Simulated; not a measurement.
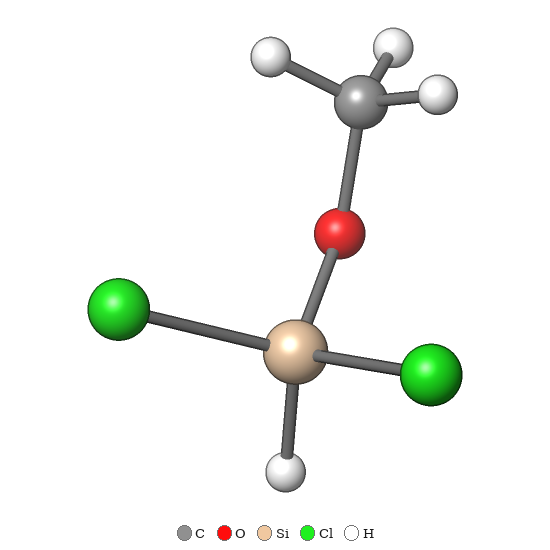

Computed geometry: PBE-D4/def2-SVP optimisation. No frequency run is at hand to confirm it as a minimum.

Draw it as a skeletal formula.

SMILES: CO[SiH](Cl)Cl

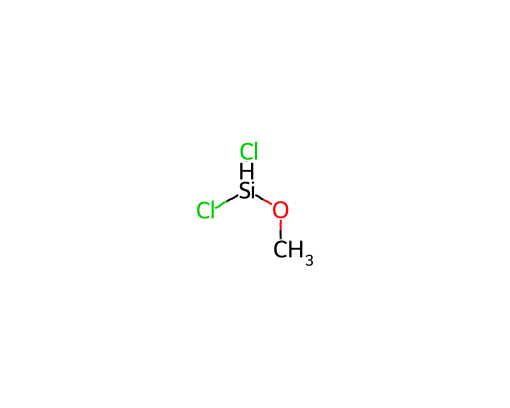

Cost: a run of the calculation behind this (9 atoms in its input) took 8 s (wall time) on 4 threads of Arm Neoverse V1. The host was shared with other jobs. The program was a development build.
